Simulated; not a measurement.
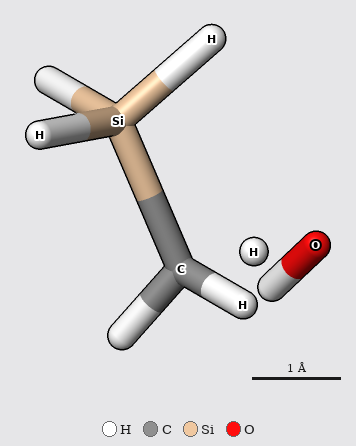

**Figure 1.** The input geometry (stick view, seen at a tilt). Bond lengths as drawn: C–H 1.08 Å, C–Si 1.88 Å, H–O 0.96 Å and H–Si 1.46 to 1.47 Å.

# Geometry relaxation, with input and output: CH$_{7}$OSi

CH$_{7}$OSi, multiplicity 2, computed with UKS r2SCANh/6-31G*.

The input holds or restrains some coordinates. It belongs to a series of runs on one base structure; here: pulled along the bonds that form and break, towards end A.

**Log**
```
The last accepted step is kept in [file] (removed where the run ends without a failure and the disk answers)
Engine: dft, aarch64-unknown-linux-gnu
Functional definition: r2SCANh
  parameter a = 0.1
  parameter k0 = 0.174
  parameter k1 = 0.065
  parameter a1 = 4.9479
  exchange = (1 - a)*r2scan_x(k0 = k0, k1 = k1, a1 = a1) + a*exact_x
  correlation = r2scan_c
707 factors; integrals over basis functions are off by at most 6.2e-4 eV
mean field evaluation 1: about -11064.6420 eV, gradient 3.4e1 eV
mean field evaluation 2: about -11059.7016 eV, gradient 5.0e1 eV
mean field evaluation 4: about -11069.4626 eV, gradient 3.6e0 eV
mean field evaluation 8: about -11069.5298 eV, gradient 4.9e-2 eV
mean field evaluation 16: about -11069.5298 eV, gradient 1.3e-4 eV
mean field -11069.52983355 eV, -406.7977181860 hartree, gradient 3.8e-5 eV, S^2 0.763519; 2 other end points of the search recorded, 0 dependent functions left out
the calculation of the forces begins
reference -11069.52984253 eV, -406.7977185163 hartree; 18, 17 occupied and 45, 46 virtual orbitals, 707 factors
relax step   1: F+E_penalty+E_count = -11069.52983355 eV  Δ(F+E_penalty+E_count) = +0.000e0 eV  max|allowed force component| = 1.897e0 eV/Å  E_restraint = 16.53638960 eV  max|allowed force component, restraints' pulls added| = 3.243e1 eV/Å  Δτ_max = 0.0000 Å  (38 SCF iters, accepted)
  distance H 0 - O 3 = 1.2713 Å
  distance C 1 - H 0 = 1.3942 Å
these checks for a lower state are left out or cut short: starts, cluster_reference, orbital_swaps, neighbouring_geometries, increment
707 factors; integrals over basis functions are off by at most 6.3e-4 eV
mean field -11069.61222952 eV, -406.8007461821 hartree, gradient 2.3e-5 eV, S^2 0.756777; 0 other end points of the search recorded, 0 dependent functions left out
the calculation of the forces begins
reference -11069.61223848 eV, -406.8007465116 hartree; 18, 17 occupied and 45, 46 virtual orbitals, 707 factors
relax step   2: F+E_penalty+E_count = -11069.61222952 eV  Δ(F+E_penalty+E_count) = -8.240e-2 eV  max|allowed force component| = 1.721e0 eV/Å  E_restraint = 6.40038560 eV  max|allowed force component, restraints' pulls added| = 2.004e1 eV/Å  Δτ_max = 0.1946 Å  (52 SCF iters, accepted)
  distance H 0 - O 3 = 1.6270 Å
  distance C 1 - H 0 = 1.1850 Å
these checks for a lower state are left out or cut short: starts, cluster_reference, orbital_swaps, neighbouring_geometries, increment
707 factors; integrals over basis functions are off by at most 6.4e-4 eV
mean field evaluation 32: about -11068.9010 eV, gradient 7.1e0 eV
mean field -11069.47503204 eV, -406.7957042679 hartree, gradient 4.8e-6 eV, S^2 0.753305; 0 other end points of the search recorded, 0 dependent functions left out
the calculation of the forces begins
reference -11069.47504104 eV, -406.7957045986 hartree; 18, 17 occupied and 45, 46 virtual orbitals, 707 factors
relax step   3: F+E_penalty+E_count = -11069.47503204 eV  Δ(F+E_penalty+E_count) = +1.372e-1 eV  max|allowed force component| = 3.592e0 eV/Å  E_restraint = 1.19619464 eV  max|allowed force component, restraints' pulls added| = 7.117e0 eV/Å  Δτ_max = 0.1949 Å  (65 SCF iters, accepted)
  distance H 0 - O 3 = 1.9967 Å
  distance C 1 - H 0 = 0.9991 Å
these checks for a lower state are left out or cut short: starts, cluster_reference, orbital_swaps, neighbouring_geometries, increment
707 factors; integrals over basis functions are off by at most 6.6e-4 eV
mean field -11069.63170420 eV, -406.8014618637 hartree, gradient 7.8e-6 eV, S^2 0.753052; 0 other end points of the search recorded, 0 dependent functions left out
the calculation of the forces begins
reference -11069.63171317 eV, -406.8014621932 hartree; 18, 17 occupied and 45, 46 virtual orbitals, 707 factors
relax step   4: F+E_penalty+E_count = -11069.63170420 eV  Δ(F+E_penalty+E_count) = -1.567e-1 eV  max|allowed force component| = 1.287e0 eV/Å  E_restraint = 0.08939484 eV  max|allowed force component, restraints' pulls added| = 1.916e0 eV/Å  Δτ_max = 0.1947 Å  (82 SCF iters, accepted)
  distance H 0 - O 3 = 2.1936 Å
  distance C 1 - H 0 = 1.0587 Å
these checks for a lower state are left out or cut short: starts, cluster_reference, orbital_swaps, neighbouring_geometries, increment
707 factors; integrals over basis functions are off by at most 6.7e-4 eV
mean field evaluation 64: about -11069.7432 eV, gradient 9.0e-2 eV
mean field evaluation 96: about -11069.7502 eV, gradient 1.7e-6 eV
mean field -11069.75018271 eV, -406.8058158685 hartree, gradient 3.6e-8 eV, S^2 0.753225; 0 other end points of the search recorded, 0 dependent functions left out
the calculation of the forces begins
reference -11069.75019170 eV, -406.8058161989 hartree; 18, 17 occupied and 45, 46 virtual orbitals, 707 factors
relax step   5: F+E_penalty+E_count = -11069.75018271 eV  Δ(F+E_penalty+E_count) = -1.185e-1 eV  max|allowed force component| = 5.230e-1 eV/Å  E_restraint = 0.00451621 eV  max|allowed force component, restraints' pulls added| = 4.720e-1 eV/Å  Δτ_max = 0.1950 Å  (158 SCF iters, accepted)
  distance H 0 - O 3 = 2.2786 Å
  distance C 1 - H 0 = 1.0851 Å
these checks for a lower state are left out or cut short: starts, cluster_reference, orbital_swaps, neighbouring_geometries, increment
707 factors; integrals over basis functions are off by at most 6.5e-4 eV
mean field -11069.76462524 eV, -406.8063466214 hartree, gradient 1.9e-9 eV, S^2 0.753152; 0 other end points of the search recorded, 0 dependent functions left out
the calculation of the forces begins
reference -11069.76463433 eV, -406.8063469558 hartree; 18, 17 occupied and 45, 46 virtual orbitals, 707 factors
relax step   6: F+E_penalty+E_count = -11069.76462524 eV  Δ(F+E_penalty+E_count) = -1.444e-2 eV  max|allowed force component| = 3.449e-1 eV/Å  E_restraint = 0.00332060 eV  max|allowed force component, restraints' pulls added| = 2.404e-1 eV/Å  Δτ_max = 0.2000 Å  (145 SCF iters, accepted)
  distance H 0 - O 3 = 2.2747 Å
  distance C 1 - H 0 = 1.0841 Å
these checks for a lower state are left out or cut short: starts, cluster_reference, orbital_swaps, neighbouring_geometries, increment
707 factors; integrals over basis functions are off by at most 6.3e-4 eV
mean field evaluation 128: about -11069.7668 eV, gradient 6.8e-3 eV
mean field -11069.76898494 eV, -406.8065068376 hartree, gradient 1.7e-8 eV, S^2 0.753149; 0 other end points of the search recorded, 0 dependent functions left out
the calculation of the forces begins
reference -11069.76899400 eV, -406.8065071707 hartree; 18, 17 occupied and 45, 46 virtual orbitals, 707 factors
relax step   7: F+E_penalty+E_count = -11069.76898494 eV  Δ(F+E_penalty+E_count) = -4.360e-3 eV  max|allowed force component| = 3.311e-1 eV/Å  E_restraint = 0.00228229 eV  max|allowed force component, restraints' pulls added| = 1.466e-1 eV/Å  Δτ_max = 0.0619 Å  (144 SCF iters, accepted)
  distance H 0 - O 3 = 2.2736 Å
  distance C 1 - H 0 = 1.0818 Å
707 factors; integrals over basis functions are off by at most 6.3e-4 eV
mean field evaluation 160: about -11069.7690 eV, gradient 5.8e-3 eV
```

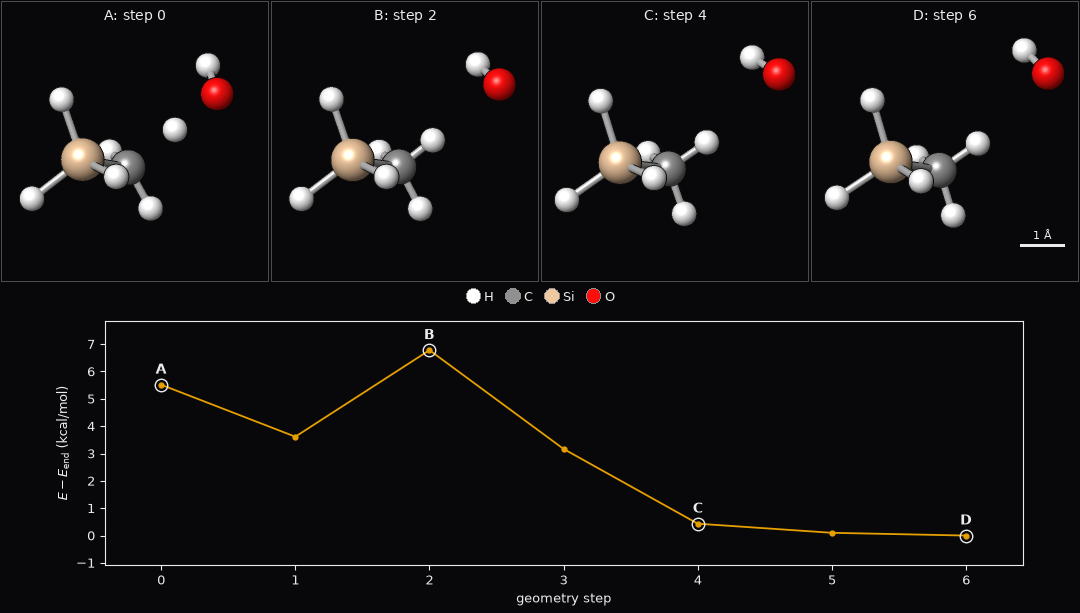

**Figure 2.** Frames of the restrained relaxation (ball-and-stick view, seen at a tilt) above the curves, on which the letters mark them (the first geometry is step 0 here and step 1 in the log).

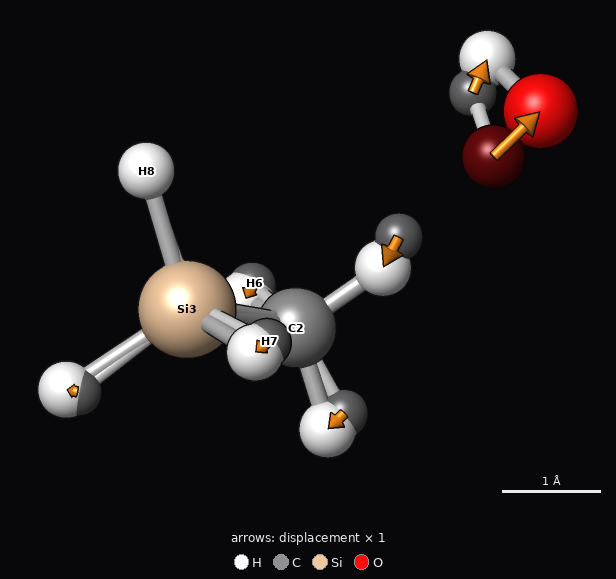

**Figure 3.** Start (faint) and end (solid) with the displacements as orange arrows, at true length (ball-and-stick view, seen at a tilt). The two geometries are laid on each other by the best rigid fit. O4 moves most after the best rigid fit: 0.68 Å. Largest moves by element: O 0.68 Å, H 0.38 Å, C 0.08 Å, Si 0.07 Å. Distances before and after: H1–C2 1.394 → 1.082 Å, Si3–H7 1.459 → 1.486 Å, O4–H10 0.958 → 0.976 Å, Si3–H9 1.472 → 1.487 Å. New bonds form: H1–C2 (1.39 → 1.08 Å). Among the angles that change: Si3–C2–H5 117.4° → 110.8°, Si3–C2–H6 117.5° → 111.1°, C2–Si3–H9 107.0° → 110.8°. After 6 geometry steps the energy has fallen by 5.51 kcal/mol. The largest force component goes from 1.9 to 0.33 eV/Å. (Atoms are counted from 1 in the order of the input.)

```
mean field -11069.76898494 eV, -406.8065068376 hartree, gradient 1.7e-8 eV, S^2 0.753149; 3 other end points of the search recorded, 0 dependent functions left out
the calculation of the forces begins
reference -11069.76899400 eV, -406.8065071707 hartree; 18, 17 occupied and 45, 46 virtual orbitals, 707 factors
Total energy: -11069.76899400 eV, -406.8065071707 hartree
Atom 0 at    -0.918309    -0.136204     0.458903 Å, force    -0.175567     0.198019     0.298504 eV/Å
Atom 1 at    -0.419942    -0.596444    -0.383750 Å, force     0.309436    -0.083307    -0.331084 eV/Å
Atom 2 at     1.052158     0.443997    -0.931155 Å, force    -0.139856    -0.123998     0.030581 eV/Å
Atom 3 at    -1.692412     0.545656     2.485057 Å, force    -0.092528     0.105251     0.050832 eV/Å
Atom 4 at    -1.145582    -0.696331    -1.193072 Å, force    -0.052139    -0.012653    -0.087000 eV/Å
Atom 5 at    -0.104871    -1.602016    -0.093551 Å, force     0.043593    -0.062498     0.000161 eV/Å
Atom 6 at     0.614013     1.796582    -1.362718 Å, force    -0.002542     0.040213    -0.000530 eV/Å
Atom 7 at     2.031028     0.602687     0.177667 Å, force     0.021372     0.010572     0.030090 eV/Å
Atom 8 at     1.757889    -0.197354    -2.072747 Å, force     0.026726    -0.003214    -0.024322 eV/Å
Atom 9 at    -1.173972    -0.160674     2.915366 Å, force     0.061505    -0.068386     0.032768 eV/Å
Dipole moment:     0.013478    -0.331283     0.275503 e Å
```

**Trajectory as extended XYZ (Å, eV, eV/Å), 7 frames, from step=1 to step=7**
```
10
Properties=species:S:1:pos:R:3:forces:R:3 step=1 energy=-11069.52983
H    -0.9202   -0.0122    0.7933   -0.3042   0.2412   0.8403
C    -0.3771   -0.6299   -0.3324   -0.0648   0.5942   0.7177
Si    1.0394    0.4808   -0.8717   -0.5486  -0.5683   0.2363
O    -1.4227    0.4357    1.8718    0.3346   0.1332  -1.8975
H    -1.2473   -0.6724   -0.9736   -0.3007   0.0000  -0.1726
H    -0.1254   -1.6095    0.0535    0.1100  -0.2953   0.0776
H     0.5301    1.8048   -1.2134   -0.0934   0.4584  -0.0897
H     2.0379    0.5426    0.1945    0.3238   0.1074   0.2900
H     1.6455   -0.1403   -2.0608    0.2092  -0.0671  -0.3121
H    -1.1602   -0.1997    2.5388    0.3341  -0.6037   0.3101
10
Properties=species:S:1:pos:R:3:forces:R:3 step=2 energy=-11069.61223
H    -0.8460   -0.0762    0.6252    0.5150  -0.4203  -0.9701
C    -0.3835   -0.6228   -0.3190   -0.8374   0.9920   1.7213
Si    1.0335    0.4752   -0.8686   -0.3146  -0.6236  -0.1628
O    -1.4910    0.5029    2.0020   -0.1381   0.3730  -0.3822
H    -1.2498   -0.6717   -0.9737    0.0336  -0.1440  -0.3789
H    -0.1247   -1.6108    0.0548    0.1811  -0.2353  -0.2063
H     0.5295    1.8098   -1.2141   -0.0503   0.3227  -0.0294
H     2.0417    0.5443    0.1978    0.2236   0.1072   0.2243
H     1.6480   -0.1408   -2.0643    0.1962   0.0385  -0.1921
H    -1.1576   -0.2100    2.5598    0.1910  -0.4102   0.3760
10
Properties=species:S:1:pos:R:3:forces:R:3 step=3 energy=-11069.47503
H    -0.7746   -0.1393    0.4784   -1.6464   2.1727   3.5915
C    -0.3905   -0.6172   -0.3105    1.1398  -1.7032  -2.6081
Si    1.0300    0.4647   -0.8741   -0.1634  -0.4767  -0.2331
O    -1.5716    0.5803    2.1617    0.1904  -0.3555   0.2032
H    -1.2445   -0.6767   -0.9846    0.1926  -0.2018  -0.4627
H    -0.1202   -1.6141    0.0461    0.1655  -0.0927  -0.3145
H     0.5296    1.8128   -1.2139   -0.0017   0.1661   0.0046
H     2.0435    0.5461    0.1998    0.1059   0.0839   0.1123
H     1.6531   -0.1399   -2.0690    0.2147   0.0460  -0.1986
H    -1.1545   -0.2168    2.5661   -0.1974   0.3613  -0.0946
10
Properties=species:S:1:pos:R:3:forces:R:3 step=4 energy=-11069.63170
H    -0.7692   -0.1253    0.4704   -0.5615   0.7030   1.2870
C    -0.3737   -0.6487   -0.3605   -0.0178  -0.0612  -0.1334
Si    1.0364    0.4506   -0.8932   -0.0277  -0.2678  -0.2147
O    -1.6380    0.6280    2.3385   -0.1195   0.2100  -0.0350
H    -1.2302   -0.6997   -1.0281    0.1432  -0.2405  -0.5072
H    -0.1054   -1.6339    0.0160    0.1777  -0.2345  -0.2936
H     0.5330    1.8117   -1.2130    0.0168   0.0030   0.0048
H     2.0429    0.5486    0.1976    0.0010   0.0180   0.0033
H     1.6714   -0.1374   -2.0871    0.2808   0.0719  -0.2390
H    -1.1673   -0.1940    2.5595    0.1069  -0.2018   0.1277
10
Properties=species:S:1:pos:R:3:forces:R:3 step=5 energy=-11069.75018
H    -0.8621   -0.0663    0.4567   -0.1439   0.1101   0.2767
C    -0.3959   -0.6139   -0.3558   -0.2175  -0.1657  -0.5230
Si    1.0516    0.4160   -0.9466    0.0374   0.1263   0.1064
O    -1.7003    0.6012    2.4677    0.2391  -0.3962   0.2346
H    -1.1667   -0.7371   -1.1377    0.3043  -0.0459   0.1985
H    -0.0994   -1.6012    0.0096    0.0056  -0.0296  -0.0660
H     0.5621    1.7837   -1.2638    0.0449   0.0304  -0.0558
H     2.0428    0.5331    0.1588    0.0515   0.0116  -0.0232
H     1.7601   -0.1169   -2.1417   -0.0528  -0.0712  -0.0031
H    -1.1921   -0.1987    2.7528   -0.2686   0.4304  -0.1451
10
Properties=species:S:1:pos:R:3:forces:R:3 step=6 energy=-11069.76462
H    -0.9508   -0.1119    0.4275   -0.0674   0.1621   0.2796
C    -0.4126   -0.5970   -0.3789    0.2804  -0.0362  -0.3449
Si    1.0611    0.4470   -0.9374   -0.2404  -0.1696   0.0514
O    -1.6837    0.5554    2.4749    0.0425  -0.1069   0.1867
H    -1.1183   -0.7418   -1.2008    0.0072  -0.0219  -0.0936
H    -0.0869   -1.5858   -0.0425    0.0146  -0.0254   0.0095
H     0.6167    1.8130   -1.3228    0.0250   0.0201   0.0039
H     2.0721    0.5659    0.1494   -0.0021   0.0168   0.0016
H     1.7255   -0.1735   -2.1178    0.0157   0.0150   0.0187
H    -1.2231   -0.1713    2.9485   -0.0756   0.1461  -0.1130
10
Properties=species:S:1:pos:R:3:forces:R:3 step=7 energy=-11069.76899
H    -0.9183   -0.1362    0.4589   -0.1756   0.1980   0.2985
C    -0.4199   -0.5964   -0.3837    0.3094  -0.0833  -0.3311
Si    1.0522    0.4440   -0.9312   -0.1399  -0.1240   0.0306
O    -1.6924    0.5457    2.4851   -0.0925   0.1053   0.0508
H    -1.1456   -0.6963   -1.1931   -0.0521  -0.0127  -0.0870
H    -0.1049   -1.6020   -0.0936    0.0436  -0.0625   0.0002
H     0.6140    1.7966   -1.3627   -0.0025   0.0402  -0.0005
H     2.0310    0.6027    0.1777    0.0214   0.0106   0.0301
H     1.7579   -0.1974   -2.0727    0.0267  -0.0032  -0.0243
H    -1.1740   -0.1607    2.9154    0.0615  -0.0684   0.0328
```

This output came from the following input.

**Input**
```yaml
crystal:
  periodic: [false, false, false]
  atoms:
    - { symbol: H, position_ang: [-0.9202, -0.0122, 0.7933] }
    - { symbol: C, position_ang: [-0.3771, -0.6299, -0.3324] }
    - { symbol: Si, position_ang: [1.0394, 0.4808, -0.8717] }
    - { symbol: O, position_ang: [-1.4227, 0.4357, 1.8718] }
    - { symbol: H, position_ang: [-1.2473, -0.6724, -0.9736] }
    - { symbol: H, position_ang: [-0.1254, -1.6095, 0.0535] }
    - { symbol: H, position_ang: [0.5301, 1.8048, -1.2134] }
    - { symbol: H, position_ang: [2.0379, 0.5426, 0.1945] }
    - { symbol: H, position_ang: [1.6455, -0.1403, -2.0608] }
    - { symbol: H, position_ang: [-1.1602, -0.1997, 2.5388] }
magnetization:
  spin_polarized: true
  initial_magnetization: 1
basis:
  gaussian: { orbitals: "6-31G*" }
hamiltonian:
  xc: r2scanh
relax:
  f_tol: 0.15
  max_steps: 25
  restrain:
    - { distance: [0, 3], at: 2.27, k: 30.0 }
    - { distance: [1, 0], at: 1.07, k: 30.0 }
```

Launch command:
```bash
dft run input.yaml --threads 2 --pin off --max-ram 3072MiB --backend cpu --events-out ev --progress --plain --runs-dir out
```

**Key numbers**

- outcome: converged under the restraints of the input
- total energy: −11069.7690 eV
- mean-field energy: −11069.7690 eV
- ⟨S²⟩: 0.753
- largest force (length of the vector) at the end, held atoms and coordinates included: 0.461 eV/Å
- hardware: 2 threads of Arm Neoverse V2, 24 GiB of memory available, shared host
- wall time: 77 s (CPU time 2.5 min)
- peak memory: 0.22 GiB
